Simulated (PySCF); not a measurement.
# C2H3BrO (SMILES CC(=O)Br): revPBE/6-31G(d) (spherical functions)

What is the energy change on altering one bond length of C2H3BrO at revPBE/6-31G* (spherical functions)? 

Program for the calculation: PySCF 2.14.0.

1 further run of the same task is left out (set aside as unsound or not needed).

**1. Starting point**

The species is C2H3BrO (7 atoms), meant as a singlet with charge 0. SMILES: `CC(=O)Br`. The shape is that of a PBE0-D4/def2-TZVP optimisation.

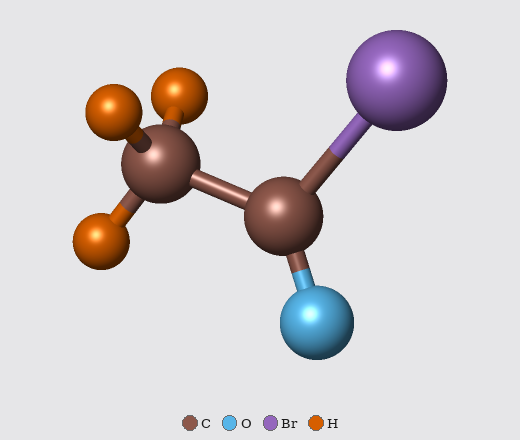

The structure, seen from a chosen angle (carbon brown, oxygen blue, bromine purple, hydrogen orange).

**2. A single-point energy at revPBE/6-31G(d) (spherical functions)**

calc.py reads:

```python
from pyscf import gto, dft

system = gto.M(
    atom='''
C      0.317220     0.588950     0.223620
C     -0.346220    -0.731400     0.032370
O     -0.609500    -1.539260     0.844740
Br    -0.791980    -1.052340    -1.866800
H      0.547050     0.728270     1.279450
H     -0.343270     1.379670    -0.135480
H      1.226720     0.626100    -0.377900
''',
    max_memory=1860,
    basis='6-31g*',
    verbose=3,
)

mf = dft.RKS(system, xc='revpbe')
mf.conv_tol = 1e-10
mf.grids.level = 5
mf.kernel()
if not mf.converged:
    mf = mf.newton().run(mf.mo_coeff, mf.mo_occ)

energy = mf.e_tot
print('E = %.10f Eh' % energy)
```

Command:

```console
OMP_NUM_THREADS=1 python calc.py
```

The program printed:

```text
converged SCF energy = -2726.83327221624
E = -2726.8332722162 Eh
```

Wall time 31 s (1 thread of Intel Xeon at 2.70GHz, shared host); peak memory 0.41 GiB.

**3. The distorted shape**

calc.py reads:

```python
from pyscf import gto, dft

molecule = gto.M(
    atom='''
C      0.515371     0.351729     0.331352
C     -0.148069    -0.968621     0.140102
O     -0.411349    -1.776481     0.952472
Br    -0.593829    -1.289561    -1.759068
H      0.745201     0.491049     1.387182
H     -0.343270     1.379670    -0.135480
H      1.424871     0.388879    -0.270168
''',
    basis='6-31g*',
    max_memory=1860,
    verbose=3,
    charge=0,
)

mf = dft.RKS(molecule, xc='revpbe')
mf.grids.level = 5
mf.conv_tol = 1e-10
mf.kernel()
if not mf.converged:
    mf = mf.newton().run(mf.mo_coeff, mf.mo_occ)

etot = mf.e_tot
print('E(%s) = %.9f' % ('REVPBE', etot))
```

Command:

```console
OMP_NUM_THREADS=1 python calc.py
```

The program printed:

```text
converged SCF energy = -2726.79954256049
E(REVPBE) = -2726.799542560
```

Wall time 22 s (1 thread of Intel Xeon at 2.70GHz, shared host); peak memory 0.41 GiB.

**4. Summary of results**

Level: revPBE/6-31G* (spherical functions).

```
                                                         quantity           value
                                        first shape: total energy  -2726.83327 Eh
                                       first shape: dipole moment          2.77 D
                                         first shape: HOMO energy        -6.61 eV
                                         first shape: LUMO energy        -1.92 eV
                                       first shape: HOMO–LUMO gap         4.69 eV
                                    distorted shape: total energy  -2726.79954 Eh
                                   distorted shape: dipole moment          2.75 D
                                     distorted shape: HOMO energy        -6.61 eV
                                     distorted shape: LUMO energy        -2.22 eV
                                   distorted shape: HOMO–LUMO gap         4.39 eV
energy change with the C1–H6 bond stretched from 1.091 to 1.418 Å        0.918 eV
```

In words: With the C1–H6 bond stretched from 1.091 to 1.418 Å the energy rises by 0.92 eV (88.6 kJ/mol). The first shape isn't relaxed at this level, so the change isn't measured from a minimum. Mulliken charges (first shape) run from -0.55 on C1 to +0.30 on C2; they depend strongly on the basis. Mulliken charges (distorted shape) run from -0.51 on C1 to +0.31 on C2; they depend strongly on the basis.
